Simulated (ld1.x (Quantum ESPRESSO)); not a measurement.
# Zinc: generating and testing a PAW potential

Aim: build the potential from the settings below, then test how well it stands in for the atom: other configurations, scattering, ghost states and the plane-wave cutoff that it needs.

Program: ld1.x (Quantum ESPRESSO) 7.5. Reference atom: PBE, scalar-relativistic, spherical and spin-unpolarised. All values are calculated.

## 1. The atom and the settings

The settings as typed:

```json
{
  "element": "zinc (Zn, Z = 30)",
  "type": "PAW",
  "frozen core": "[Ar]",
  "valence charge": "12",
  "reference configuration": "3d10 4s2 4p0",
  "partial waves": "4s (bound): rcut 1.30, rcutus 1.70 bohr; 4s channel at 1.65 Ry: rcut 1.30, rcutus 1.70 bohr; 4p (bound, empty): rcut 2.45, rcutus 3.40 bohr; 4p channel at 0.75 Ry: rcut 2.45, rcutus 3.40 bohr; 3d (bound): rcut 0.90, rcutus 1.00 bohr; 3d channel at 1.35 Ry: rcut 0.90, rcutus 1.00 bohr",
  "local potential": "all-electron potential smoothed inside 1.90 bohr (lloc = -2)",
  "core correction": "not asked for",
  "augmentation charge": "BG, radius 0.90 bohr"
}
```

An earlier all-electron run gives the scale for the radii.

All-electron outer shells of the reference configuration (PBE, scalar-relativistic, ld1.x):

```csv
shell,level (eV),outermost node (bohr),outermost maximum (bohr)
3s,-129.23,0.28,0.59
3p,-83.40,0.25,0.59
3d,-10.14,–,0.57
4s,-5.98,0.85,2.09
4p,-1.12,0.92,3.08
```

## 2. Generation

Zn.in

```
 &input
   title='Zn', zed=30., rel=1, dft='PBE', iswitch=3,
   config='[Ar] 3d10 4s2 4p0',
   nld=3, rlderiv=3.70, eminld=-3.0, emaxld=5.0, deld=0.02
 /
 &inputp
   pseudotype=3, lpaw=.true., tm=.true., lloc=-2, rcloc=1.90,
   nlcc=.false.,
   which_augfun='BG', rmatch_augfun=0.90,
   file_pseudopw='Zn.UPF', file_wfcaegen='ae.wfc', file_wfcncgen='nc.wfc', file_beta='beta', file_chi='chi', file_wfcusgen='us.wfc'
 /
6
4S  1  0   2.00   0.00  1.30  1.70  0.0
4S  1  0   0.00   1.65  1.30  1.70  0.0
4P  2  1   0.00   0.00  2.45  3.40  0.0
4P  2  1   0.00   0.75  2.45  3.40  0.0
3D  3  2  10.00   0.00  0.90  1.00  0.0
3D  3  2   0.00   1.35  0.90  1.00  0.0
 &test
   configts(1)='3d10 4s2 4p0'
 /
```

The run is started by

```
ld1.x < Zn.in > Zn.out
```

What the program wrote to Zn.out (without the banner and most projector matrices):

```text
     Program LD1 v.7.5
     --------------------------- All-electron run ----------------------------

     Zn
     scalar relativistic calculation

     atomic number is 30.00
     dft =PBE   lsd =0 sic =0 latt =0  beta=0.20 tr2=1.0E-14
     Exchange-correlation= PBE
                           (   1   4   3   4   0   0   0)
     mesh =1201 r(mesh) =  99.36527 a.u. xmin = -7.00 dx = 0.01250
     1 Ry =  13.60569312 eV, c = 137.03599908

     n l     nl                  e(Ry)          e(Ha)          e(eV)
     1 0     1S 1( 2.00)      -700.1289      -350.0645     -9525.7391
     2 0     2S 1( 2.00)       -85.1358       -42.5679     -1158.3320
     2 1     2P 1( 6.00)       -73.7947       -36.8974     -1004.0284
     3 0     3S 1( 2.00)        -9.4984        -4.7492      -129.2320
     3 1     3P 1( 6.00)        -6.1299        -3.0650       -83.4022
     3 2     3D 1(10.00)        -0.7453        -0.3726       -10.1401
     4 0     4S 1( 2.00)        -0.4394        -0.2197        -5.9784
     4 1     4P 1( 0.00)        -0.0820        -0.0410        -1.1157

     final scf error:  2.0E-15 reached in  27 iterations

     Etot =   -3592.040867 Ry,   -1796.020433 Ha,  -48872.205716 eV

     Ekin =    3649.231452 Ry,    1824.615726 Ha,   49650.323265 eV
     Encl =   -8655.752198 Ry,   -4327.876099 Ha, -117767.508157 eV
     Eh   =    1557.506062 Ry,     778.753031 Ha,   21190.949512 eV
     Exc  =    -143.026182 Ry,     -71.513091 Ha,   -1945.970336 eV

     normalization and overlap integrals

     s(1S/1S) =  1.000000  <r> =   0.0503  <r2> =    0.0034  r(max) =   0.0329
     s(2S/2S) =  1.000000  <r> =   0.2262  <r2> =    0.0604  r(max) =   0.1894
     s(2P/2P) =  1.000000  <r> =   0.1983  <r2> =    0.0482  r(max) =   0.1513
     s(3S/3S) =  1.000000  <r> =   0.6810  <r2> =    0.5360  r(max) =   0.5908
     s(3P/3P) =  1.000000  <r> =   0.7133  <r2> =    0.6015  r(max) =   0.5908
     s(3D/3D) =  1.000000  <r> =   0.9115  <r2> =    1.1324  r(max) =   0.5691
     s(4S/4S) =  1.000000  <r> =   2.6547  <r2> =    8.2934  r(max) =   2.0882
     s(4P/4P) =  1.000000  <r> =   4.3426  <r2> =   23.2889  r(max) =   3.0765

     ------------------------ End of All-electron run ------------------------

     --------------------- Generating PAW atomic setup --------------------

      Generating local potential from pseudized AE potential:
      Matching radius rcloc =   1.9000
      Enforcing V''(0)=0 (lloc=-2)

      Local pseudo, rcloc= 1.913 Estimated cut-off energy=     8.79 Ry

      Computing core charge for PAW:

       r > 0.33 : true rho core
       r < 0.33 : rho core = a sin(br)/r    a=  58.12  b=   7.23

      Integrated core pseudo-charge :  11.01
      Wfc-us  4S rcutus= 1.688  Estimated cut-off energy=    14.57 Ry
      Wfc-us  4S rcutus= 1.688  Estimated cut-off energy=    17.38 Ry
      Wfc-us  4P rcutus= 3.400  Estimated cut-off energy=     6.54 Ry
      Wfc-us  4P rcutus= 3.400  Estimated cut-off energy=    10.48 Ry
      Wfc-us  3D rcutus= 0.999  Estimated cut-off energy=   115.05 Ry
      Wfc-us  3D rcutus= 0.999  Estimated cut-off energy=   130.63 Ry

     Required augmentation: BG   radius:    0.900000
     Message from routine us2paw:
     WARNING: using Bloechl style augmentation functions is not a good idea, as analytical overlap are not implemented in pwscf: use BESSEL or GAUSS instead.
     Message from routine us2paw:
     WARNING: using Bloechl style augmentation functions is not a good idea, as analytical overlap are not implemented in pwscf: use BESSEL or GAUSS instead.
     Message from routine us2paw:
     WARNING: using Bloechl style augmentation functions is not a good idea, as analytical overlap are not implemented in pwscf: use BESSEL or GAUSS instead.
     Message from routine us2paw:
     WARNING: using Bloechl style augmentation functions is not a good idea, as analytical overlap are not implemented in pwscf: use BESSEL or GAUSS instead.
     [... 1 repeated line left out ...]
     WARNING: using Bloechl style augmentation functions is not a good idea, as analytical overlap are not implemented in pwscf: use BESSEL or GAUSS instead.
     [... 1 repeated line left out ...]
     WARNING: using Bloechl style augmentation functions is not a good idea, as analytical overlap are not implemented in pwscf: use BESSEL or GAUSS instead.
     [... 1 repeated line left out ...]
     WARNING: using Bloechl style augmentation functions is not a good idea, as analytical overlap are not implemented in pwscf: use BESSEL or GAUSS instead.
     [... 1 repeated line left out ...]
     WARNING: using Bloechl style augmentation functions is not a good idea, as analytical overlap are not implemented in pwscf: use BESSEL or GAUSS instead.
     [... 1 repeated line left out ...]
     WARNING: using Bloechl style augmentation functions is not a good idea, as analytical overlap are not implemented in pwscf: use BESSEL or GAUSS instead.
     [... 1 repeated line left out ...]
     WARNING: using Bloechl style augmentation functions is not a good idea, as analytical overlap are not implemented in pwscf: use BESSEL or GAUSS instead.
     [... 1 repeated line left out ...]
     WARNING: using Bloechl style augmentation functions is not a good idea, as analytical overlap are not implemented in pwscf: use BESSEL or GAUSS instead.
     [... 1 repeated line left out ...]
     WARNING: using Bloechl style augmentation functions is not a good idea, as analytical overlap are not implemented in pwscf: use BESSEL or GAUSS instead.
     [... 1 repeated line left out ...]
     WARNING: using Bloechl style augmentation functions is not a good idea, as analytical overlap are not implemented in pwscf: use BESSEL or GAUSS instead.
     [... 1 repeated line left out ...]
     WARNING: using Bloechl style augmentation functions is not a good idea, as analytical overlap are not implemented in pwscf: use BESSEL or GAUSS instead.
     [... 1 repeated line left out ...]
     WARNING: using Bloechl style augmentation functions is not a good idea, as analytical overlap are not implemented in pwscf: use BESSEL or GAUSS instead.
     [... 1 repeated line left out ...]
     WARNING: using Bloechl style augmentation functions is not a good idea, as analytical overlap are not implemented in pwscf: use BESSEL or GAUSS instead.
     [... 1 repeated line left out ...]
     WARNING: using Bloechl style augmentation functions is not a good idea, as analytical overlap are not implemented in pwscf: use BESSEL or GAUSS instead.
     [... 1 repeated line left out ...]
     WARNING: using Bloechl style augmentation functions is not a good idea, as analytical overlap are not implemented in pwscf: use BESSEL or GAUSS instead.
     [... 1 repeated line left out ...]
     WARNING: using Bloechl style augmentation functions is not a good idea, as analytical overlap are not implemented in pwscf: use BESSEL or GAUSS instead.
     [... 1 repeated line left out ...]
     WARNING: using Bloechl style augmentation functions is not a good idea, as analytical overlap are not implemented in pwscf: use BESSEL or GAUSS instead.
     [... 1 repeated line left out ...]
     WARNING: using Bloechl style augmentation functions is not a good idea, as analytical overlap are not implemented in pwscf: use BESSEL or GAUSS instead.
     [... 1 repeated line left out ...]
     WARNING: using Bloechl style augmentation functions is not a good idea, as analytical overlap are not implemented in pwscf: use BESSEL or GAUSS instead.
     [... 1 repeated line left out ...]
     WARNING: using Bloechl style augmentation functions is not a good idea, as analytical overlap are not implemented in pwscf: use BESSEL or GAUSS instead.
     [... 1 repeated line left out ...]
     WARNING: using Bloechl style augmentation functions is not a good idea, as analytical overlap are not implemented in pwscf: use BESSEL or GAUSS instead.
     [... 1 repeated line left out ...]
     WARNING: using Bloechl style augmentation functions is not a good idea, as analytical overlap are not implemented in pwscf: use BESSEL or GAUSS instead.
     Gaussians generated with zeta:    37.345679

     Estimated PAW energy = -243.755168 Ryd

     The PAW screened D coefficients
     0.25071     0.36515     0.00000     0.00000     0.00000     0.00000
     0.36515     0.52400     0.00000     0.00000     0.00000     0.00000
     0.00000     0.00000     0.08056     0.10119     0.00000     0.00000
     0.00000     0.00000     0.10119     0.12626     0.00000     0.00000
     0.00000     0.00000     0.00000     0.00000    -8.06621    -4.66443
     0.00000     0.00000     0.00000     0.00000    -4.66443    -2.80950

     The PAW descreened D coefficients (US)
     0.06088     0.00296     0.00000     0.00000     0.00000     0.00000
     0.00296    -0.10635     0.00000     0.00000     0.00000     0.00000
     0.00000     0.00000    -0.57438    -0.71940     0.00000     0.00000
     0.00000     0.00000    -0.71940    -0.96428     0.00000     0.00000
     0.00000     0.00000     0.00000     0.00000    -3.95625    -1.84492
     0.00000     0.00000     0.00000     0.00000    -1.84492    -0.85735

     ------------------- End of pseudopotential generation -------------------

     [... the all-electron block is printed once more ...]


     Computing logarithmic derivative in   3.68796
     Computing logarithmic derivative in   3.68796
     Computing the partial wave expansion
     R is outside the sphere for l=    0 j= 0.00
     R is outside the sphere for l=    0 j= 0.00
     R is outside the sphere for l=    1 j= 0.00
     R is outside the sphere for l=    1 j= 0.00
     R is outside the sphere for l=    2 j= 0.00
     R is outside the sphere for l=    2 j= 0.00

     ---------------------- Testing the pseudopotential ----------------------

     Zn
     scalar relativistic calculation

     atomic number is 30.00   valence charge is 12.00
     dft = SLA  PW   PBX  PBC   lsd =0 sic =0 latt =0  beta=0.20 tr2=1.0E-14
     mesh =1201 r(mesh) =  99.36527 xmin = -7.00 dx = 0.01250

     n l     nl             e AE (Ry)        e PS (Ry)    De AE-PS (Ry)
     3 2     3D   1(10.00)       -0.74529       -0.74529        0.00001
     1 0     4S   1( 2.00)       -0.43941       -0.43941        0.00000
     2 1     4P   1( 0.00)       -0.08200       -0.08200        0.00000

     eps = 1.0E-15  iter =  6

     Etot =   -3592.040867 Ry,   -1796.020433 Ha,  -48872.205716 eV
     Etotps =  -243.755177 Ry,    -121.877588 Ha,   -3316.458134 eV

     Ekin =     226.464614 Ry,     113.232307 Ha,    3081.208039 eV
     Encl =    -450.136676 Ry,    -225.068338 Ha,   -6124.421478 eV
     Ehrt =     122.943059 Ry,      61.471529 Ha,    1672.725527 eV
     Ecxc =    -143.026173 Ry,     -71.513087 Ha,   -1945.970221 eV

     ---------------------- End of pseudopotential test ----------------------
```

It took 3.4 s on 1 thread, shared host. (Generation and the later configuration tests together.)

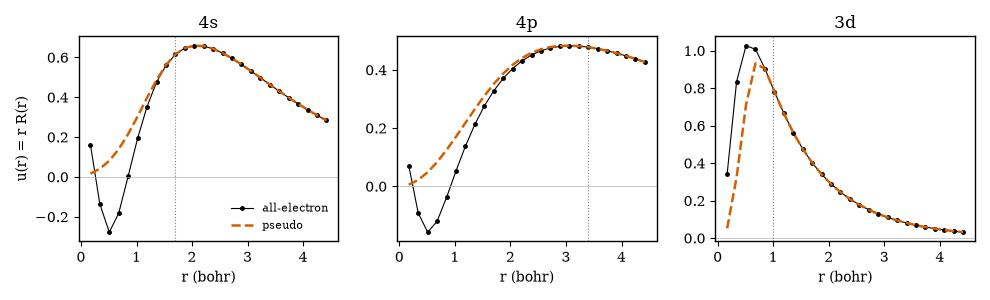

All-electron and pseudo partial waves (4s, 4p, 3d), with the matching radii dotted. The curves join 26 sampled radii, too few to resolve the innermost nodes.

(Part 1 of 2 ends here.)
